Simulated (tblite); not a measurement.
# Geometry relaxation, with input and output: C$_{2}$H$_{8}$AsGe

The run: geometry relaxation of C$_{2}$H$_{8}$AsGe, multiplicity 2. Method and program: GFN2-xTB, R-SCC, ALPB solvent acetonitrile (tblite 0.8.0).

The geometry comes from this level: GFN2-xTB.

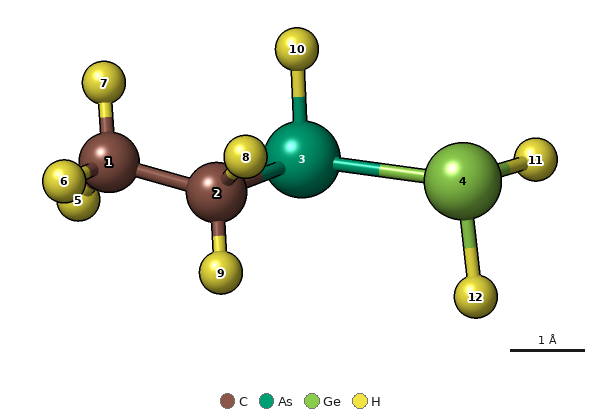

Fig. 1: The starting structure (ball-and-stick view, seen at a tilt; atoms are numbered from 1 in the order of the input). Sticks mark near contacts. Bond lengths as drawn: As–C 1.99 Å, As–Ge 2.44 Å, As–H 1.51 Å, C–C 1.52 Å, C–H 1.09 Å and Ge–H 1.57 Å.

Summary

| quantity | value |
| --- | --- |
| outcome | converged |
| total energy | −12.623921 hartree |
| largest force | 0.019 eV/Å |
| dipole moment | 3.52 D |
| hardware | 1 thread of AMD EPYC (Zen 5), 16 GiB of memory available, shared host |
| peak memory | 0.11 GiB |

Remarks

Settings chosen away from the usual ones: fmax. The record of the run, not the program, notes: no spin polarisation.

Input (xtb_job.py)
```python
import json
import numpy as np
from ase.io import read
from tblite.ase import TBLite
from ase.units import kJ, mol as mol_
from ase.units import Debye
from ase.optimize import LBFGS

mol = read("geom.xyz")
start = mol.get_positions()

mol.calc = TBLite(
    method="GFN2-xTB",
    multiplicity=2,
    solvation=("alpb", "acetonitrile"),
    verbosity=0,
)
opt = LBFGS(mol, trajectory="opt.traj", logfile="-")
done = opt.run(fmax=0.02, steps=400)
print("converged:", done, "after", opt.nsteps, "steps")
print(f"Energy: {mol.get_potential_energy() / (kJ / mol_):.6f} kJ/mol")
print(f"Dipole: {np.linalg.norm(mol.get_dipole_moment()) / Debye:.4f} D")
print("Charges:", np.round(mol.get_charges(), 4))
print("Final positions (angstrom):")
for a in mol:
    print(f"{a.symbol:<2} {a.x:12.6f} {a.y:12.6f} {a.z:12.6f}")
print(f"largest displacement {np.linalg.norm(mol.positions - start, axis=1).max():.4f} angstrom")
json.dump(dict(energy=mol.get_potential_energy(), forces=mol.get_forces().tolist(), dipole=mol.get_dipole_moment().tolist(), charges=mol.get_charges().tolist(),
               symbols=mol.get_chemical_symbols(), start=start.tolist(), final=mol.positions.tolist(), success=bool(done)), open("results.json", "w"))
```

File geom.xyz
```
12

C     -0.198170     2.041430    -0.093060
C     -0.541650     0.566120     0.066620
As     0.932430    -0.626640    -0.533800
Ge     0.141490    -2.713160     0.446580
H      0.009840     2.277100    -1.136610
H     -1.021710     2.670510     0.242220
H      0.686020     2.291190     0.493870
H     -0.782500     0.353380     1.111240
H     -1.427280     0.326860    -0.529680
H      1.847640    -0.271330     0.609810
H      1.236560    -3.735840    -0.022650
H     -0.882670    -3.179630    -0.654530
```

Launch command:
```bash
python xtb_job.py
```

Log
```
Step     Time          Energy          fmax
LBFGS:    0 19:50:57     -343.511444        0.207142
LBFGS:    1 19:50:57     -343.512561        0.158648
LBFGS:    2 19:50:57     -343.514178        0.038721
LBFGS:    3 19:50:57     -343.514249        0.034202
LBFGS:    4 19:50:57     -343.514340        0.026700
LBFGS:    5 19:50:57     -343.514384        0.019286
converged: True after 5 steps
Energy: -33144.099653 kJ/mol
Dipole: 3.5169 D
Charges: [-0.1053 -0.0884  0.101   0.1535  0.0472  0.0439  0.0472  0.0493  0.0397
 -0.0263 -0.1253 -0.1365]
Final positions (angstrom):
C     -0.198040     2.044282    -0.093279
C     -0.542839     0.567643     0.066708
As     0.935343    -0.623101    -0.537586
Ge     0.139530    -2.710083     0.460937
H      0.010051     2.277951    -1.137594
H     -1.023092     2.671164     0.242695
H      0.686311     2.292582     0.494153
H     -0.781633     0.352726     1.112006
H     -1.427888     0.326679    -0.530161
H      1.848297    -0.271252     0.611141
H      1.240577    -3.743743    -0.027981
H     -0.886618    -3.184857    -0.661031
largest displacement 0.0148 angstrom
```

Trajectory as extended XYZ (Å, eV, eV/Å), 6 frames, from step=0 to step=5
```
12
Properties=species:S:1:pos:R:3:forces:R:3 step=0 energy=-343.51144
C    -0.1982    2.0414   -0.0931    0.0273   0.0690  -0.0071
C    -0.5416    0.5661    0.0666   -0.0498  -0.0037   0.0135
As    0.9324   -0.6266   -0.5338    0.0321   0.0031  -0.0662
Ge    0.1415   -2.7132    0.4466   -0.0210   0.0963   0.1822
H     0.0098    2.2771   -1.1366    0.0024  -0.0002  -0.0139
H    -1.0217    2.6705    0.2422   -0.0150  -0.0065   0.0067
H     0.6860    2.2912    0.4939    0.0023   0.0028   0.0035
H    -0.7825    0.3534    1.1112    0.0030  -0.0098   0.0202
H    -1.4273    0.3269   -0.5297   -0.0034  -0.0071  -0.0082
H     1.8476   -0.2713    0.6098    0.0132   0.0003   0.0277
H     1.2366   -3.7358   -0.0226    0.0662  -0.0896  -0.0640
H    -0.8827   -3.1796   -0.6545   -0.0574  -0.0548  -0.0943
12
Properties=species:S:1:pos:R:3:forces:R:3 step=1 energy=-343.51256
C    -0.1978    2.0424   -0.0932    0.0031   0.0261  -0.0034
C    -0.5424    0.5661    0.0668   -0.0172   0.0179   0.0055
As    0.9329   -0.6266   -0.5347    0.0262   0.0135  -0.0474
Ge    0.1412   -2.7118    0.4492   -0.0175   0.0637   0.1442
H     0.0099    2.2771   -1.1368    0.0038   0.0035  -0.0158
H    -1.0219    2.6704    0.2423   -0.0128  -0.0001   0.0057
H     0.6861    2.2912    0.4939    0.0101   0.0073   0.0075
H    -0.7825    0.3532    1.1115    0.0019  -0.0087   0.0186
H    -1.4273    0.3268   -0.5298   -0.0111  -0.0064  -0.0102
H     1.8478   -0.2713    0.6102    0.0082  -0.0005   0.0182
H     1.2375   -3.7371   -0.0236    0.0490  -0.0716  -0.0508
H    -0.8835   -3.1804   -0.6559   -0.0436  -0.0447  -0.0721
12
Properties=species:S:1:pos:R:3:forces:R:3 step=2 energy=-343.51418
C    -0.1975    2.0442   -0.0934   -0.0110  -0.0159   0.0026
C    -0.5435    0.5670    0.0672    0.0173   0.0120  -0.0081
As    0.9345   -0.6259   -0.5376    0.0084   0.0353   0.0066
Ge    0.1401   -2.7079    0.4578   -0.0062  -0.0292   0.0246
H     0.0101    2.2773   -1.1377    0.0006   0.0070   0.0002
H    -1.0227    2.6704    0.2427   -0.0045   0.0104   0.0008
H     0.6866    2.2916    0.4943   -0.0004   0.0098  -0.0010
H    -0.7823    0.3527    1.1126    0.0059   0.0002  -0.0066
H    -1.4279    0.3264   -0.5304   -0.0023   0.0029   0.0019
H     1.8483   -0.2713    0.6113   -0.0034  -0.0012  -0.0069
H     1.2405   -3.7414   -0.0266   -0.0018  -0.0174  -0.0100
H    -0.8861   -3.1831   -0.6602   -0.0025  -0.0140  -0.0043
12
Properties=species:S:1:pos:R:3:forces:R:3 step=3 energy=-343.51425
C    -0.1976    2.0441   -0.0934   -0.0072  -0.0030   0.0015
C    -0.5434    0.5672    0.0671    0.0102   0.0036  -0.0055
As    0.9347   -0.6253   -0.5377    0.0053   0.0273   0.0076
Ge    0.1400   -2.7080    0.4589   -0.0039  -0.0323   0.0107
H     0.0101    2.2774   -1.1378   -0.0008   0.0061   0.0038
H    -1.0228    2.6705    0.2427   -0.0017   0.0077  -0.0006
H     0.6866    2.2918    0.4944   -0.0041   0.0084  -0.0029
H    -0.7822    0.3527    1.1126    0.0069   0.0013  -0.0094
H    -1.4280    0.3264   -0.5304    0.0020   0.0040   0.0038
H     1.8483   -0.2714    0.6113   -0.0019   0.0008  -0.0050
H     1.2407   -3.7420   -0.0270   -0.0061  -0.0128  -0.0063
H    -0.8864   -3.1835   -0.6606    0.0013  -0.0112   0.0023
12
Properties=species:S:1:pos:R:3:forces:R:3 step=4 energy=-343.51434
C    -0.1979    2.0441   -0.0933   -0.0003   0.0151  -0.0004
C    -0.5431    0.5675    0.0669   -0.0015  -0.0022  -0.0008
As    0.9352   -0.6239   -0.5377   -0.0001   0.0041   0.0037
Ge    0.1397   -2.7090    0.4604    0.0006  -0.0257  -0.0072
H     0.0101    2.2777   -1.1377   -0.0027   0.0053   0.0057
H    -1.0230    2.6709    0.2427    0.0001   0.0037  -0.0017
H     0.6865    2.2922    0.4943   -0.0074   0.0067  -0.0036
H    -0.7819    0.3527    1.1123    0.0070   0.0017  -0.0077
H    -1.4280    0.3265   -0.5303    0.0060   0.0038   0.0036
H     1.8483   -0.2714    0.6112    0.0028   0.0054   0.0025
H     1.2408   -3.7431   -0.0277   -0.0095  -0.0092  -0.0029
H    -0.8866   -3.1843   -0.6611    0.0050  -0.0087   0.0089
12
Properties=species:S:1:pos:R:3:forces:R:3 step=5 energy=-343.51438
C    -0.1980    2.0443   -0.0933    0.0015   0.0174  -0.0011
C    -0.5428    0.5676    0.0667   -0.0045   0.0009   0.0011
As    0.9353   -0.6231   -0.5376   -0.0024  -0.0112   0.0001
Ge    0.1395   -2.7101    0.4609    0.0032  -0.0150  -0.0117
H     0.0100    2.2780   -1.1376   -0.0031   0.0059   0.0028
H    -1.0231    2.6712    0.2427   -0.0013   0.0028  -0.0013
H     0.6863    2.2926    0.4941   -0.0057   0.0067  -0.0015
H    -0.7816    0.3527    1.1120    0.0060   0.0012  -0.0026
H    -1.4279    0.3267   -0.5302    0.0050   0.0027   0.0011
H     1.8483   -0.2712    0.6111    0.0052   0.0077   0.0072
H     1.2406   -3.7437   -0.0280   -0.0085  -0.0101  -0.0032
H    -0.8866   -3.1849   -0.6610    0.0047  -0.0089   0.0090
```

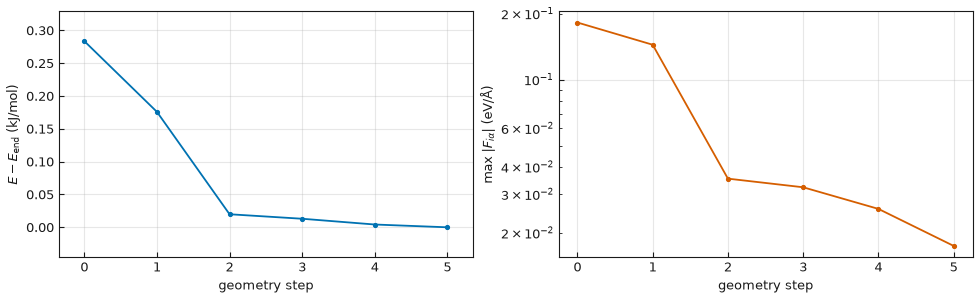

Fig. 2: Progress of the relaxation, step by step (steps are counted from 0). Over 5 geometry steps the energy falls by 0.28 kJ/mol. Largest force component: 0.18 eV/Å at the start, 0.017 eV/Å at the end. The largest move after the best rigid fit is that of Ge4, 0.015 Å. Largest moves by element: Ge 0.015 Å, H 0.010 Å, As 0.006 Å, C 0.003 Å. Distances before and after: Ge4–H11 1.570 → 1.587 Å, As3–Ge4 2.437 → 2.447 Å. (Atoms are counted from 1 in the order of the input.)

Run time: the tblite run behind this (12 atoms in its input) took 0.36 s (wall time) on one thread of AMD EPYC 9R45 (Zen 5). The machine was shared with other jobs.
